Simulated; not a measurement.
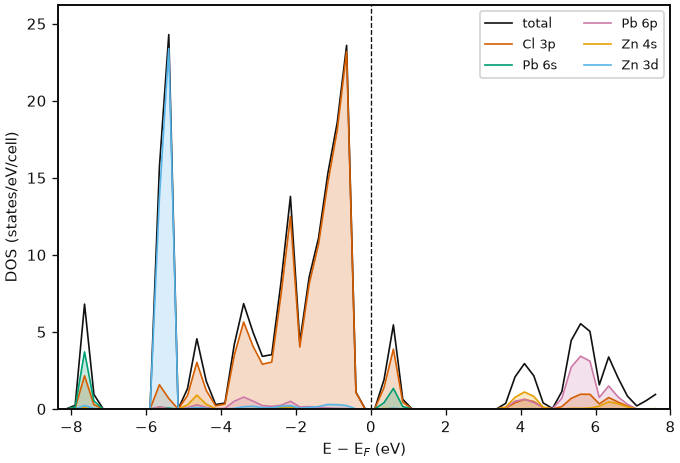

Density of states. Energies are counted from the Fermi level. The partial curves are projected on Löwdin-orthogonalised atomic shells.

The material is ZnPbCl₆, space group R-3 (No. 148), 8 atoms in the cell, a structure borrowed from another compound.

DFT with a composed functional (PBE-form (κ = 0.45, μ = 0.2052) exchange, PBE-form (β = 0.0589) correlation), PAW plane waves, no spin polarisation, 7×7×6 k mesh, 420 eV cutoff.

### Where is the centre of the Zn 3d band?

Over the range shown, the centre of the Zn 3d weight lies 5.3 eV below the Fermi level, and the shell is essentially full.

The structure was built from a prototype or by substitution, so it need not be a known phase. Spin-orbit coupling is left out, which matters for Pb.

The run behind this (8 atoms in its input) needed 3 min of wall time on one thread (processor not recorded). The program was a development build.
